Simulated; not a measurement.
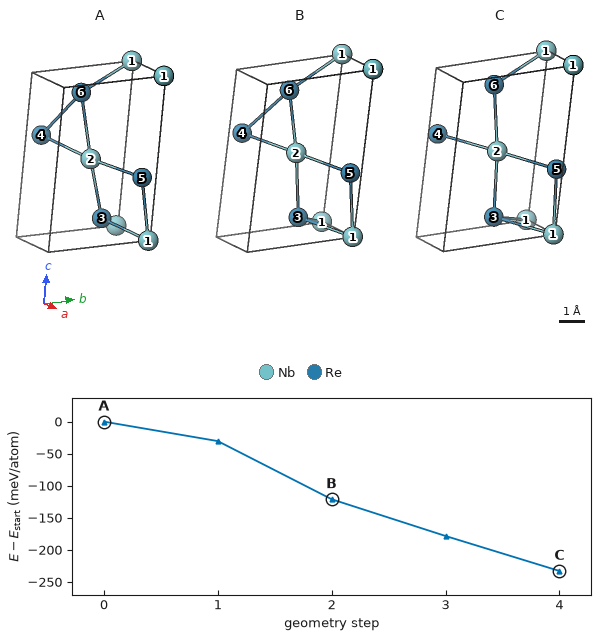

Frames of a relaxation of crystalline NbRe$_{2}$ (a generated structure, set up in P1) (coarse preliminary run), marked on the history of the run. Style: ball-and-stick. Shown: the cell of the calculation, reduced to other axes, slightly off an axis. Lengths and directions refer to the drawn axes.

These are results of an electronic-structure code, DFT PBE, scalar-relativistic, plane waves, PAW, not measurements. Settings: plane-wave cutoff 420 eV; k-point mesh 6 × 6 × 6; occupations gaussian; smearing width 0.2 eV; no spin polarisation; cell and atoms relaxed; force threshold 0.025 eV/Å; at most 60 steps.

### What happens along the run?

The run was cut off at its time limit before the relaxation converged, so the last structure is only a point on the way. Over 4 geometry steps the energy falls by 233 meV per atom. The largest force component goes from 1.7 to 0.83 eV/Å. Pressure: 1.97 GPa at the start and 3.42 GPa at the end. The atom that moves furthest relative to the cell is Re3 (0.49 Å along [1 −3 0]). Largest moves by element: Re 0.49 Å, Nb 0.15 Å. Cell: a 4.273 → 3.610 Å (−15.5 %), b 4.310 → 4.663 Å (+8.2 %), c 7.439 → 7.443 Å (+0.1 %), α 73.9° → 73.4°, β 73.7° → 78.3°, γ 60.5° → 67.8°. Volume −2.0 %. Among the contacts that change: Re3–Re6 2.986 → 2.547 Å, Re3–Re5 2.950 → 2.551 Å, Re4–Re5 2.952 → 2.580 Å, Re3–Re6 (another image) 2.967 → 2.601 Å. The space group stays P1 (No. 1). From step 0 to 2: Re3 moves most (0.27 Å), volume +0.5 %, energy −121 meV per atom. From step 2 to 4: Re6 moves most (0.22 Å), volume −2.5 %, energy −112 meV per atom.

The PBE cell relaxation behind this (6 atoms in its input) was stopped at its time limit after 7.2 min of wall time on one thread of Arm Neoverse V1, with a peak memory of 0.71 GiB. Command: `dft run input.yaml --threads 1 --pin off --max-ram 2048MiB --backend cpu --events-out ev --progress --plain --runs-dir out`. The host was shared, so the time is rough. The program was a development build.
